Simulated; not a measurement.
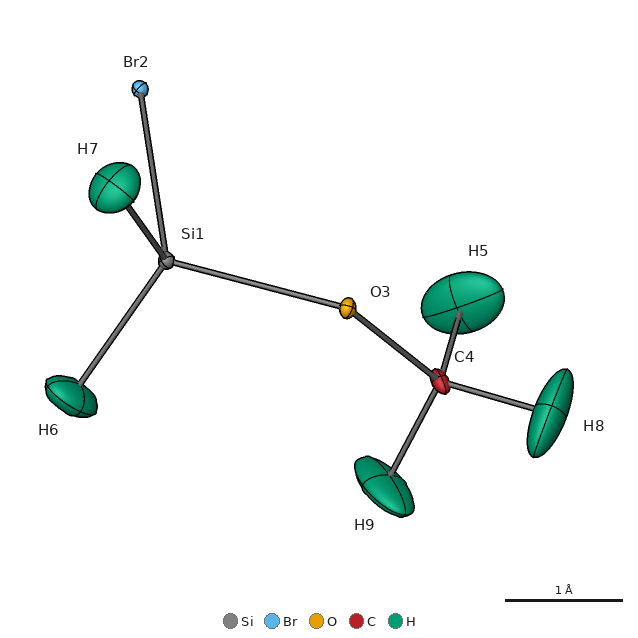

Displacement ellipsoids at the 50 % level, from the internal vibrations of the free molecule (harmonic, no overall translation or rotation; no half-axis is drawn under 0.075 Å). Vibrations computed with RKS PBE0-D4/def2-TZVP. Temperature: 0 K (zero-point motion alone).

Which atom moves most?

Answer. H5, with U_eq = 0.0352 Å².

Does H9 move more along its bond or across it?

Answer. Across it: the root-mean-square amplitude is 0.081 Å along the bond and up to 0.282 Å across, since bending and torsion are softer than stretching.

List U_eq and the three principal root-mean-square amplitudes for each kind of atom.

```
atom  U_eq (Å²)   rms amplitudes (Å)
 Si1     0.0010  0.022, 0.030, 0.041
 Br2    0.00023  0.005, 0.010, 0.024
  O3     0.0022  0.030, 0.047, 0.060
  C4     0.0035  0.027, 0.044, 0.089
  H5     0.0352  0.088, 0.171, 0.262
  H6     0.0202  0.088, 0.147, 0.177
  H7     0.0182  0.092, 0.147, 0.157
  H8     0.0337  0.093, 0.131, 0.275
  H9     0.0352  0.079, 0.141, 0.282
```

Time and hardware: the PBE0-D4/def2-TZVP vibrational analysis behind this (9 atoms in its input) took 2 min (wall time) on 4 threads of Arm Neoverse V1. Command: `dft run in.yaml --threads 4 --pin off --events-out ev --progress --plain --max-ram 9574MiB`. The host was shared, and the program was a development build.
